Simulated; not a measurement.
# A breaking trace: 1,4-phenylene with thiolate ends, between Au (111) faces with adatoms, part 5 of 5

Wanted: the geometry, energy and conductance at each step of a pull.

DFT PBE, plane waves, PAW; relaxation of a junction, electrodes held but for their tips (the session's first sound run).

So far, conductance of the junction (G₀): step 3 (the open system, displacement -1.2 Å) 0.659; step 5 (displacement -0.6 Å) 0.522; step 7 (displacement 0 Å) 0.430; step 9 (displacement 0.5 Å) 0.580.

### 11. Transmission between the leads, displacement 1 Å

This step: DFT PBE, plane waves, PAW; transmission of a junction between electrodes.

The transmission is computed for this geometry in the same way.

The input, input.yaml:

```yaml
crystal:
  lattice:
    - [8.8246926292, 0.0, 0.0]
    - [4.4123463146, 7.6424079975, 0.0]
    - [0.0, 0.0, 23.4059468315]
  atoms:
    - { symbol: Au, position: [0.833333333, 0.833333333, 0.0] }
    - { symbol: Au, position: [0.833333333, 0.166666667, 0.0] }
    - { symbol: Au, position: [0.833333333, 0.5, 0.0] }
    - { symbol: Au, position: [0.166666667, 0.833333333, 0.0] }
    - { symbol: Au, position: [0.166666667, 0.166666667, 0.0] }
    - { symbol: Au, position: [0.166666667, 0.5, 0.0] }
    - { symbol: Au, position: [0.5, 0.833333333, 0.0] }
    - { symbol: Au, position: [0.5, 0.166666667, 0.0] }
    - { symbol: Au, position: [0.5, 0.5, 0.0] }
    - { symbol: Au, position: [0.944444444, 0.944444444, 0.102613969] }
    - { symbol: Au, position: [0.944444444, 0.277777778, 0.102613969] }
    - { symbol: Au, position: [0.944444444, 0.611111111, 0.102613969] }
    - { symbol: Au, position: [0.277777778, 0.944444444, 0.102613969] }
    - { symbol: Au, position: [0.277777778, 0.277777778, 0.102613969] }
    - { symbol: Au, position: [0.277777778, 0.611111111, 0.102613969] }
    - { symbol: Au, position: [0.611111111, 0.944444444, 0.102613969] }
    - { symbol: Au, position: [0.611111111, 0.277777778, 0.102613969] }
    - { symbol: Au, position: [0.611111111, 0.611111111, 0.102613969] }
    - { symbol: Au, position: [0.055555556, 0.055555556, 0.20522794] }
    - { symbol: Au, position: [0.055555556, 0.388888889, 0.20522794] }
    - { symbol: Au, position: [0.055555556, 0.722222222, 0.20522794] }
    - { symbol: Au, position: [0.388888889, 0.055555556, 0.20522794] }
    - { symbol: Au, position: [0.388888889, 0.388888889, 0.20522794] }
    - { symbol: Au, position: [0.388888889, 0.722222222, 0.20522794] }
    - { symbol: Au, position: [0.722222222, 0.055555556, 0.20522794] }
    - { symbol: Au, position: [0.722222222, 0.388888889, 0.20522794] }
    - { symbol: Au, position: [0.722222222, 0.722222222, 0.20522794] }
    - { symbol: Au, position: [0.5027387465, 0.4995636499, 0.2990760835] }
    - { symbol: S, position: [0.6738411134, 0.3753172662, 0.3791352943] }
    - { symbol: C, position: [0.5704154446, 0.4487801504, 0.4445153682] }
    - { symbol: C, position: [0.6730374206, 0.3678265022, 0.493917897] }
    - { symbol: C, position: [0.6039797203, 0.4180296808, 0.5481066878] }
    - { symbol: C, position: [0.4281772193, 0.5521622688, 0.5557169917] }
    - { symbol: C, position: [0.3256146562, 0.6331895633, 0.5063382098] }
    - { symbol: C, position: [0.3946100361, 0.5828469968, 0.4521361591] }
    - { symbol: S, position: [0.3252126019, 0.625309121, 0.6211731974] }
    - { symbol: H, position: [0.8086866496, 0.2641714554, 0.488478756] }
    - { symbol: H, position: [0.6840528264, 0.3548015462, 0.5856776679] }
    - { symbol: H, position: [0.1899295202, 0.7368784282, 0.5116149315] }
    - { symbol: H, position: [0.3141579581, 0.646321905, 0.4146699691] }
    - { symbol: Au, position: [0.497315299, 0.4999347917, 0.7009251636] }
    - { symbol: Au, position: [0.277777778, 0.277777778, 0.79477206] }
    - { symbol: Au, position: [0.277777778, 0.611111111, 0.79477206] }
    - { symbol: Au, position: [0.277777778, 0.944444444, 0.79477206] }
    - { symbol: Au, position: [0.611111111, 0.277777778, 0.79477206] }
    - { symbol: Au, position: [0.611111111, 0.611111111, 0.79477206] }
    - { symbol: Au, position: [0.611111111, 0.944444444, 0.79477206] }
    - { symbol: Au, position: [0.944444444, 0.277777778, 0.79477206] }
    - { symbol: Au, position: [0.944444444, 0.611111111, 0.79477206] }
    - { symbol: Au, position: [0.944444444, 0.944444444, 0.79477206] }
    - { symbol: Au, position: [0.388888889, 0.388888889, 0.897386031] }
    - { symbol: Au, position: [0.388888889, 0.722222222, 0.897386031] }
    - { symbol: Au, position: [0.388888889, 0.055555556, 0.897386031] }
    - { symbol: Au, position: [0.722222222, 0.388888889, 0.897386031] }
    - { symbol: Au, position: [0.722222222, 0.722222222, 0.897386031] }
    - { symbol: Au, position: [0.722222222, 0.055555556, 0.897386031] }
    - { symbol: Au, position: [0.055555556, 0.388888889, 0.897386031] }
    - { symbol: Au, position: [0.055555556, 0.722222222, 0.897386031] }
    - { symbol: Au, position: [0.055555556, 0.055555556, 0.897386031] }
kpoints:
  mp_grid: { grid: [4, 4, 1] }
scf:
  occupations: { method: fermi_dirac, width: 0.1 }
hamiltonian:
  xc: pbe
output:
  transmission:
    leads: [[50, 8]]
    e_range: [-0.42, 0.42]
    de: 0.035
    kmesh: [4, 4]
  write_potential: true
  write_density: true
  volumetric_format: npy
```

Command:

```sh
dft run input.yaml --threads 16 --pin off --max-ram 61440MiB --backend cuda --events-out ev --progress --plain --runs-dir out --max-vram 78GiB
```

Numbers of over 12 decimals in the logs are rounded to 6 here.

Output:

```text
[...]
Crystal: 59 atoms, lattice volume = 1578.542 Å³
Basis set: ecut = 420 eV, 30853 PW (Γ)
Bands: 560, of which v1, the nominal top of the filled ones, is band 467 counted from 1 (466 counted from 0)
Symmetry: 1 space group operations
[...]
k-points: 10 of 16 (time reversal used)
[...]
transmission: 325 of 350 steps passed
[...]
SCF converged after 10 iterations
[...]
--- Transmission ---
  basis      : 595 plane waves across, 35 finite elements along
  points     : 10, standing for a mesh of 4 x 4
  on the GPU : 10 of these points
[...]
filled         : 50.9 meV under the level at which it is neutral
    channels       : 7.437500e0 a spin
[...]
junction   : crystal 0 to crystal 0, 0.50 to 21.51 Å
    transmission   : 6.694807e-1 a spin
[...]
resistance     : 1.2723e-2 Ω µm² beyond half of each lead's own
```

Wall time 1.9 min (1 × NVIDIA GB200 with 16 threads of Arm Neoverse V2, shared host); peak memory 9.2 GiB.

The transmission, one spin by energy, zero at the Fermi level:

```tsv
energy (eV)	transmission, one spin
-0.420	0.0807
-0.385	0.0930
-0.315	0.129
-0.280	0.161
-0.210	0.283
-0.175	0.394
-0.140	0.566
-0.070	0.971
-0.035	0.876
0.000	0.669
0.035	0.471
0.070	0.268
0.140	0.129
0.175	0.0980
0.210	0.0755
0.280	0.0485
0.315	0.0462
0.385	0.0429
0.420	0.0280
```

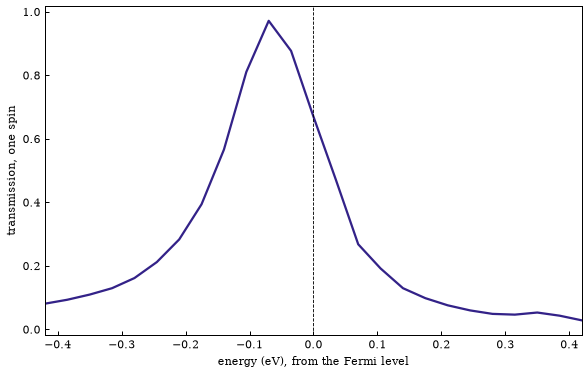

Transmission, one spin against energy.

The conductance is 0.628 G₀. The conductance is 1.1 times that of the last run that gave one. The lead's Hamiltonian steps by 39.6 meV, which the program calls too much for a lead. The largest term of the program's error estimate is 71 %, from the steps of its leads' Hamiltonians or their offsets.

### 12. Relaxation of the scattering region, displacement 1.6 Å

This step: DFT PBE, plane waves, PAW; relaxation of a junction, electrodes held but for their tips.

The electrodes are moved to a displacement of 1.6 Å, starting from the last relaxed geometry, with the added length put in thirds behind each tip atom and into one gap between the tips; the free atoms then relax.

The cell differs from the one that the last finished run ended in (c 23.406 → 24.006 Å).

The input, input.yaml:

```yaml
crystal:
  lattice:
    - [8.8246926292, 0.0, 0.0]
    - [4.4123463146, 7.6424079975, 0.0]
    - [0.0, 0.0, 24.0059468315]
  atoms:
    - { symbol: Au, position: [0.833333333, 0.833333333, 0.0] }
    - { symbol: Au, position: [0.833333333, 0.166666667, 0.0] }
    - { symbol: Au, position: [0.833333333, 0.5, 0.0] }
    - { symbol: Au, position: [0.166666667, 0.833333333, 0.0] }
    - { symbol: Au, position: [0.166666667, 0.166666667, 0.0] }
    - { symbol: Au, position: [0.166666667, 0.5, 0.0] }
    - { symbol: Au, position: [0.5, 0.833333333, 0.0] }
    - { symbol: Au, position: [0.5, 0.166666667, 0.0] }
    - { symbol: Au, position: [0.5, 0.5, 0.0] }
    - { symbol: Au, position: [0.944444444, 0.944444444, 0.100049255] }
    - { symbol: Au, position: [0.944444444, 0.277777778, 0.100049255] }
    - { symbol: Au, position: [0.944444444, 0.611111111, 0.100049255] }
    - { symbol: Au, position: [0.277777778, 0.944444444, 0.100049255] }
    - { symbol: Au, position: [0.277777778, 0.277777778, 0.100049255] }
    - { symbol: Au, position: [0.277777778, 0.611111111, 0.100049255] }
    - { symbol: Au, position: [0.611111111, 0.944444444, 0.100049255] }
    - { symbol: Au, position: [0.611111111, 0.277777778, 0.100049255] }
    - { symbol: Au, position: [0.611111111, 0.611111111, 0.100049255] }
    - { symbol: Au, position: [0.055555556, 0.055555556, 0.200098512] }
    - { symbol: Au, position: [0.055555556, 0.388888889, 0.200098512] }
    - { symbol: Au, position: [0.055555556, 0.722222222, 0.200098512] }
    - { symbol: Au, position: [0.388888889, 0.055555556, 0.200098512] }
    - { symbol: Au, position: [0.388888889, 0.388888889, 0.200098512] }
    - { symbol: Au, position: [0.388888889, 0.722222222, 0.200098512] }
    - { symbol: Au, position: [0.722222222, 0.055555556, 0.200098512] }
    - { symbol: Au, position: [0.722222222, 0.388888889, 0.200098512] }
    - { symbol: Au, position: [0.722222222, 0.722222222, 0.200098512] }
    - { symbol: Au, position: [0.502738746, 0.49956365, 0.299932303] }
    - { symbol: S, position: [0.673841113, 0.375317266, 0.377990529] }
    - { symbol: C, position: [0.570415445, 0.44878015, 0.441736506] }
    - { symbol: C, position: [0.673037421, 0.367826502, 0.489904277] }
    - { symbol: C, position: [0.60397972, 0.418029681, 0.551069953] }
    - { symbol: C, position: [0.428177219, 0.552162269, 0.558490046] }
    - { symbol: C, position: [0.325614656, 0.633189563, 0.502014159] }
    - { symbol: C, position: [0.394610036, 0.582846997, 0.449166824] }
    - { symbol: S, position: [0.325212602, 0.625309121, 0.622310252] }
    - { symbol: H, position: [0.80868665, 0.264171455, 0.484601081] }
    - { symbol: H, position: [0.684052826, 0.354801546, 0.587701891] }
    - { symbol: H, position: [0.18992952, 0.736878428, 0.515490265] }
    - { symbol: H, position: [0.314157958, 0.646321905, 0.412637057] }
    - { symbol: Au, position: [0.497315299, 0.499934792, 0.700068913] }
    - { symbol: Au, position: [0.277777778, 0.277777778, 0.799901488] }
    - { symbol: Au, position: [0.277777778, 0.611111111, 0.799901488] }
    - { symbol: Au, position: [0.277777778, 0.944444444, 0.799901488] }
    - { symbol: Au, position: [0.611111111, 0.277777778, 0.799901488] }
    - { symbol: Au, position: [0.611111111, 0.611111111, 0.799901488] }
    - { symbol: Au, position: [0.611111111, 0.944444444, 0.799901488] }
    - { symbol: Au, position: [0.944444444, 0.277777778, 0.799901488] }
    - { symbol: Au, position: [0.944444444, 0.611111111, 0.799901488] }
    - { symbol: Au, position: [0.944444444, 0.944444444, 0.799901488] }
    - { symbol: Au, position: [0.388888889, 0.388888889, 0.899950745] }
    - { symbol: Au, position: [0.388888889, 0.722222222, 0.899950745] }
    - { symbol: Au, position: [0.388888889, 0.055555556, 0.899950745] }
    - { symbol: Au, position: [0.722222222, 0.388888889, 0.899950745] }
    - { symbol: Au, position: [0.722222222, 0.722222222, 0.899950745] }
    - { symbol: Au, position: [0.722222222, 0.055555556, 0.899950745] }
    - { symbol: Au, position: [0.055555556, 0.388888889, 0.899950745] }
    - { symbol: Au, position: [0.055555556, 0.722222222, 0.899950745] }
    - { symbol: Au, position: [0.055555556, 0.055555556, 0.899950745] }
kpoints:
  mp_grid: { grid: [2, 2, 1] }
scf:
  occupations: { method: fermi_dirac, width: 0.1 }
hamiltonian:
  xc: pbe
relax:
  constraints:
    - { sites: [0, 1, 2, 3, 4, 5, 6, 7, 8, 9, 10, 11, 12, 13, 14, 15, 16, 17, 18, 19, 20, 21, 22, 23, 24, 25, 26, 41, 42, 43, 44, 45, 46, 47, 48, 49, 50, 51, 52, 53, 54, 55, 56, 57, 58] }
  f_tol: 0.05
  max_steps: 45
```

Output:

```text
[...]
Crystal: 59 atoms, lattice volume = 1619.007 Å³
Basis set: ecut = 420 eV, 31611 PW (Γ), exchange–correlation on 120×120×324 points (8 copies of the dense FFT grid, shifted against one another)
Bands: 560, of which v1, the nominal top of the filled ones, is band 467 counted from 1 (466 counted from 0)
Symmetry: 1 space group operations
[...]
k-points: 4
[...]
- { symbol: S, position: [0.347492, 0.589261, 0.622639] }
    - { symbol: H, position: [0.815270, 0.303295, 0.479967] }
    - { symbol: H, position: [0.715291, 0.363617, 0.577554] }
    - { symbol: H, position: [0.184064, 0.697300, 0.520045] }
    - { symbol: H, position: [0.284090, 0.637029, 0.422597] }
[...]
- { symbol: Au, position: [0.722222, 0.055555556, 0.899950745] }
    - { symbol: Au, position: [0.055556, 0.388889, 0.899950745] }
    - { symbol: Au, position: [0.055556, 0.722222, 0.899950745] }
    - { symbol: Au, position: [0.055556, 0.055555556, 0.899950745] }
[key lines of the parts left out:]
SCF converged after 8 iterations
```

Wall time 9.4 s (1 × NVIDIA GB200 with 16 threads); peak memory 1.7 GiB; 27 s of CPU time.

The largest force component on a free atom ends at 0.034 eV/Å, under the limit of 0.05. 

### 13. The series together

Times are for 1 × NVIDIA GB200 with 16 threads of Arm Neoverse V2, shared host. Results by setting:

```tsv
no.	displacement (Å)	energy at zero smearing less the lowest (eV)	time	memory (GiB)
1	-1.2	0.7107	19 s	1.6
2	-0.6	0.4285	6.1 s	1.6
3	0	0.2246	6.4 s	1.6
4	0.5	0.07955	25 s	1.6
5	1	0	9.8 s	1.7
6	1.6	0.1468	9.4 s	1.7
```

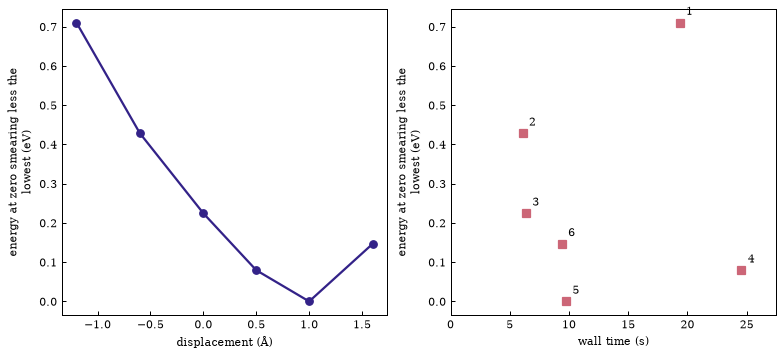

The series as plots; the last panel sets the first result against cost, with the runs numbered as in the table.

### 14. Transmission, displacement 1.6 Å

This step: DFT PBE, plane waves, PAW; transmission of a junction between electrodes.

The transmission is computed for this geometry in the same way.

Edit input.yaml of step 12 so:

```diff
@@ -33,16 +33,16 @@
     - { symbol: Au, position: [0.722222222, 0.722222222, 0.200098512] }
-    - { symbol: Au, position: [0.502738746, 0.49956365, 0.299932303] }
-    - { symbol: S, position: [0.673841113, 0.375317266, 0.377990529] }
-    - { symbol: C, position: [0.570415445, 0.44878015, 0.441736506] }
-    - { symbol: C, position: [0.673037421, 0.367826502, 0.489904277] }
-    - { symbol: C, position: [0.60397972, 0.418029681, 0.551069953] }
-    - { symbol: C, position: [0.428177219, 0.552162269, 0.558490046] }
-    - { symbol: C, position: [0.325614656, 0.633189563, 0.502014159] }
-    - { symbol: C, position: [0.394610036, 0.582846997, 0.449166824] }
-    - { symbol: S, position: [0.325212602, 0.625309121, 0.622310252] }
-    - { symbol: H, position: [0.80868665, 0.264171455, 0.484601081] }
-    - { symbol: H, position: [0.684052826, 0.354801546, 0.587701891] }
-    - { symbol: H, position: [0.18992952, 0.736878428, 0.515490265] }
-    - { symbol: H, position: [0.314157958, 0.646321905, 0.412637057] }
-    - { symbol: Au, position: [0.497315299, 0.499934792, 0.700068913] }
+    - { symbol: Au, position: [0.4970997818, 0.5015761016, 0.2939080986] }
+    - { symbol: S, position: [0.652090493, 0.4111872144, 0.3775284687] }
+    - { symbol: C, position: [0.5579175595, 0.4654939333, 0.4435675281] }
+    - { symbol: C, position: [0.6767345683, 0.3898644913, 0.489019726] }
+    - { symbol: C, position: [0.620772778, 0.423604584, 0.543829013] }
+    - { symbol: C, position: [0.4414272742, 0.53504976, 0.5565608221] }
+    - { symbol: C, position: [0.3226678629, 0.6106041336, 0.5111065848] }
+    - { symbol: C, position: [0.3786371815, 0.5769171354, 0.4562972429] }
+    - { symbol: S, position: [0.3474917814, 0.5892609597, 0.6226386463] }
+    - { symbol: H, position: [0.8152703068, 0.3032950061, 0.4799672296] }
+    - { symbol: H, position: [0.7152906321, 0.3636170744, 0.5775540891] }
+    - { symbol: H, position: [0.184063847, 0.6973000244, 0.5200451059] }
+    - { symbol: H, position: [0.2840895456, 0.6370293287, 0.4225974161] }
+    - { symbol: Au, position: [0.5030099357, 0.4984924307, 0.7060949461] }
     - { symbol: Au, position: [0.277777778, 0.277777778, 0.799901488] }
@@ -66,3 +66,3 @@
 kpoints:
-  mp_grid: { grid: [2, 2, 1] }
+  mp_grid: { grid: [4, 4, 1] }
 scf:
@@ -71,6 +71,10 @@
   xc: pbe
-relax:
-  constraints:
-    - { sites: [0, 1, 2, 3, 4, 5, 6, 7, 8, 9, 10, 11, 12, 13, 14, 15, 16, 17, 18, 19, 20, 21, 22, 23, 24, 25, 26, 41, 42, 43, 44, 45, 46, 47, 48, 49, 50, 51, 52, 53, 54, 55, 56, 57, 58] }
-  f_tol: 0.05
-  max_steps: 45
+output:
+  transmission:
+    leads: [[50, 8]]
+    e_range: [-0.42, 0.42]
+    de: 0.035
+    kmesh: [4, 4]
+  write_potential: true
+  write_density: true
+  volumetric_format: npy
```

Output:

```text
[...]
Crystal: 59 atoms, lattice volume = 1619.007 Å³
Basis set: ecut = 420 eV, 31611 PW (Γ)
Bands: 560, of which v1, the nominal top of the filled ones, is band 467 counted from 1 (466 counted from 0)
Symmetry: 1 space group operations
[...]
k-points: 10 of 16 (time reversal used)
[...]
transmission: 329 of 360 steps passed
[...]
SCF converged after 10 iterations
[...]
--- Transmission ---
  basis      : 595 plane waves across, 36 finite elements along
  points     : 10, standing for a mesh of 4 x 4
  on the GPU : 10 of these points
[...]
filled         : 52.0 meV under the level at which it is neutral
    channels       : 7.437500e0 a spin
[...]
junction   : crystal 0 to crystal 0, 0.50 to 22.11 Å
    transmission   : 7.402693e-1 a spin
[...]
resistance     : 1.1633e-2 Ω µm² beyond half of each lead's own
```

Wall time 2.1 min (1 × NVIDIA GB200 with 16 threads); peak memory 10 GiB.

Table of transmission, one spin by energy, zero at the Fermi level:

```tsv
energy (eV)	transmission, one spin
-0.420	0.0747
-0.315	0.118
-0.245	0.186
-0.140	0.475
-0.035	0.940
0.000	0.740
0.035	0.544
0.140	0.139
0.245	0.0616
0.315	0.0490
0.420	0.0257
```

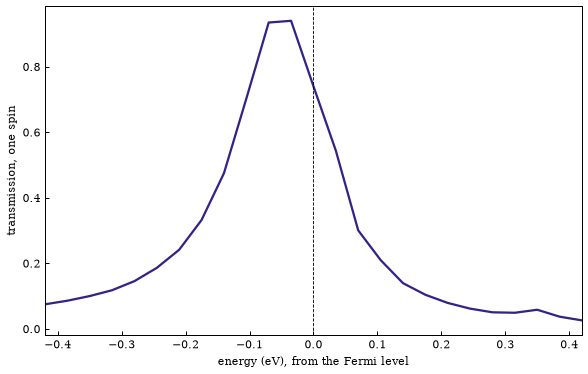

Transmission, one spin against energy.

The conductance is 0.681 G₀. The conductance is 1.1 times that of the last run that gave one. The lead's Hamiltonian steps by 37.9 meV, which the program calls too much for a lead. The largest term of the program's error estimate is 76 %, from the steps of its leads' Hamiltonians or their offsets.

### 15. Comparing the runs

Times are for 1 × NVIDIA GB200 with 16 threads of Arm Neoverse V2, shared host. The runs compared:

```tsv
no.	displacement (Å)	conductance at 300 K (G₀)	time	memory (GiB)
1	-1.2	0.6586	2.4 min	9.4
2	-0.6	0.5222	2.7 min	9.0
3	0	0.4299	2.2 min	11
4	0.5	0.5803	1.9 min	9.3
5	1	0.6279	1.9 min	9.2
6	1.6	0.6815	2.1 min	10
```

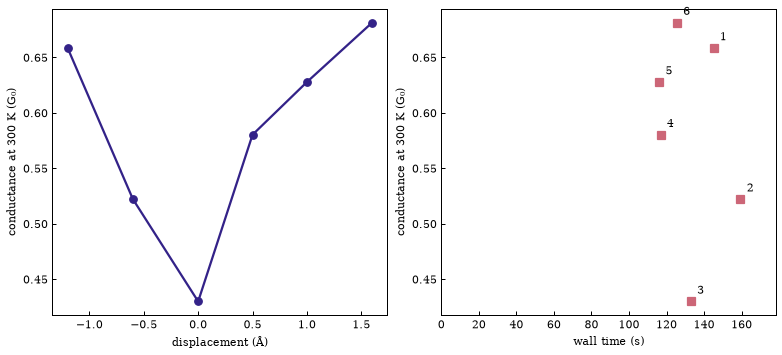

The series as plots; the last panel sets the first result against cost, with the runs numbered as in the table.

The runs together. Table of transmission by energy, zero at the Fermi level:

```tsv
energy (eV)	-1.2	-0.6	0	0.5	1	1.6
-0.385	0.964	0.886	0.815	0.088	0.0930	0.0857
-0.315	0.946	0.818	0.713	0.125	0.129	0.118
-0.210	0.892	0.737	0.624	0.283	0.283	0.241
-0.105	0.784	0.619	0.500	0.853	0.810	0.702
-0.070	0.743	0.581	0.468	0.975	0.971	0.935
0.000	0.656	0.523	0.433	0.579	0.669	0.740
0.105	0.548	0.445	0.355	0.167	0.192	0.210
0.210	0.414	0.337	0.271	0.0681	0.0755	0.0790
0.315	0.398	0.368	0.323	0.0430	0.0462	0.0490
0.385	0.451	0.490	0.489	0.0433	0.0429	0.0370
```

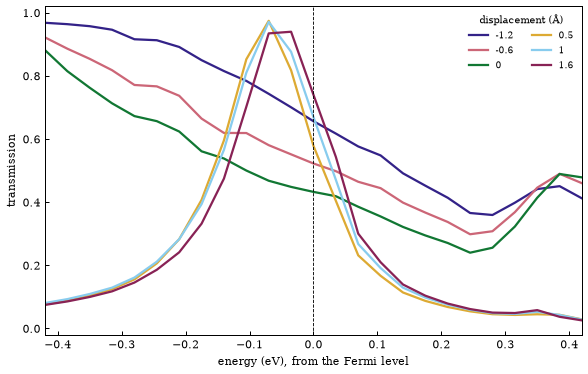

Transmission, plotted against energy.

### 16. What came out

| Item | Value |
| --- | --- |
| conductance at -1.2 Å | 0.659 G₀ |
| conductance at -0.6 Å | 0.522 G₀ |
| conductance at 0 Å | 0.430 G₀ |
| conductance at 0.5 Å | 0.580 G₀ |
| conductance at 1.0 Å | 0.628 G₀ |
| conductance at 1.6 Å | 0.681 G₀ |
| largest mean force between two steps, from the relaxed energies | 0.39 nN |

What this shows: Along the trace the conductance goes from 0.659 G₀ to 0.681 G₀. The mean force, from the relaxations' energies at zero smearing, peaks at 0.39 nN between 1 and 1.6 Å, and it has not fallen to half of that by the last step, so the contact still bears load. Only 14 atoms are free. On the relaxations' thin mesh such forces are good to some tenths of a nN. Each step is relaxed from the one before without thermal motion; a real trace also samples thermal rearrangements. Transport is coherent and elastic here: the atoms are frozen, so scattering by vibrations plays no part. The free region is short: held atoms still bear up to 0.9 eV/Å after a relaxation. Spin-orbit coupling is left out, which matters for the bands of heavy atoms. In 6 runs the program finds the step of the lead's Hamiltonian too large, so longer leads may change the transmission. One term of the program's error estimate for a conductance, of a junction or of the perfect wire, reaches 76 % in this session. A cell with an odd number of electrons ran without spin; a level of the scatterer near the Fermi level could split if spin were allowed.

[Logs are printed without paths, hosts, clocks, repeated set-up lines and the standing remarks that a program may print on its own settings, such as how far it seeks lower states.]

[Hosts, paths, dates, database ids (printed as entryN), source tags and the programs' standing remarks are cut or masked in the printed files.]
